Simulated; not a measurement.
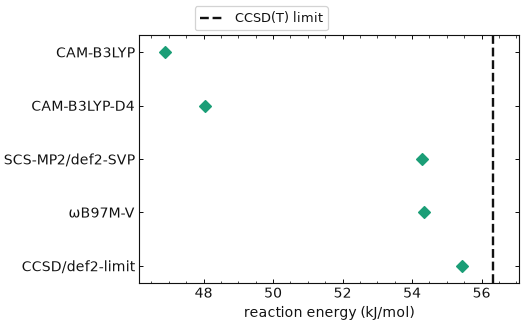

Electronic reaction energy of Si₂NH₆Br (N[SiH]([SiH3])Br) + NH₃ (N) → Si₂N₂H₈ (N[SiH](N)[SiH3]) + HBr (Br) (SMILES in brackets) at several levels (functionals in def2-TZVPP unless a basis is named), isolated molecules at PBE0-D4 triple-zeta geometries, minima by their frequencies, no zero-point or thermal terms. The line is frozen-core CCSD(T) at the basis limit (MP2 extrapolated from triple and quadruple zeta, plus CCSD(T) less MP2 in a smaller set). No dispersion term is added to CAM-B3LYP. The distance of SCS-MP2/def2-SVP to the limit includes basis error. The limit lies 4.9 kJ/mol from CCSD(T)/def2-TZVPP, so the line itself is uncertain by a part of that.

Which level comes closest to the line (CCSD(T) limit), and which misses most?

Answer. Closest CCSD/def2-limit (55.4 kJ/mol), against 56.3 kJ/mol; farthest CAM-B3LYP (46.9 kJ/mol).

Give the values.

Answer.
```csv
level,kJ/mol,less CCSD(T) limit
CAM-B3LYP,46.9,−9.4
CAM-B3LYP-D4,48.0,−8.3
SCS-MP2/def2-SVP,54.3,−2.1
ωB97M-V,54.3,−2.0
CCSD/def2-limit,55.4,−0.9
CCSD(T) limit,56.3,0.0
```

Known limits of this run: no scalar relativity up to krypton; outer-core shells are correlated without core-valence functions, which makes the correlated values less sure.
